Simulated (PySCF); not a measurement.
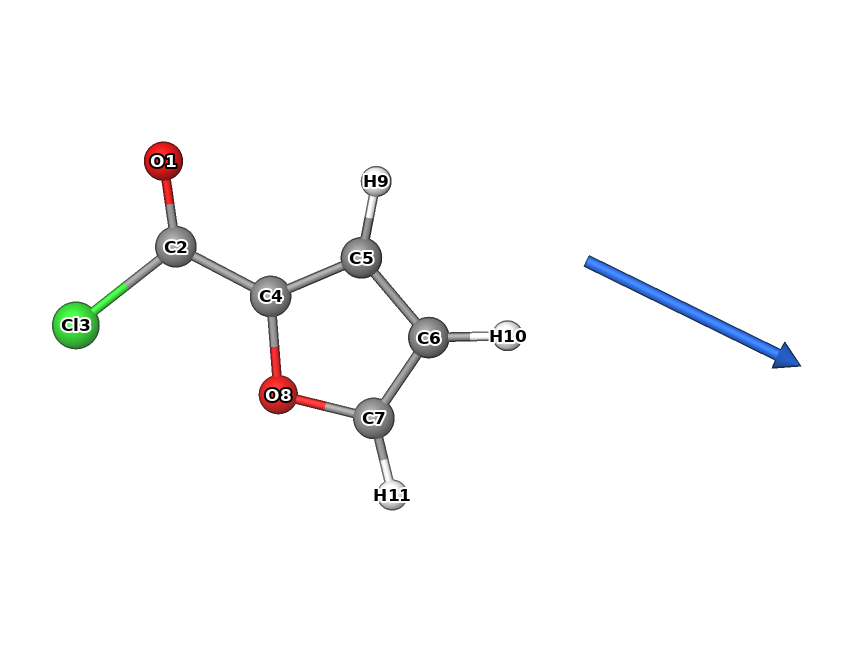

The arrow beside the molecule shows the direction of the dipole moment, from the negative to the positive end (its length means nothing). Computed geometry: PBE0-D3(BJ)/def2-TZVP optimisation. No frequency run is at hand to confirm it as a minimum. Method: WP04/pcSseg-2 in chloroform (IEF-PCM) (PySCF 2.14.0).

**Estimate the dipole moment.**

5.58 D; it points from the side of O1, Cl3 to the side of H10 (the outermost atoms at the two ends).

Cost: the WP04/pcSseg-2 NMR shielding run behind this (11 atoms in its input) took 62 s on one thread of Arm Neoverse V2, with a peak memory of 1.5 GiB. The host was shared with other jobs.
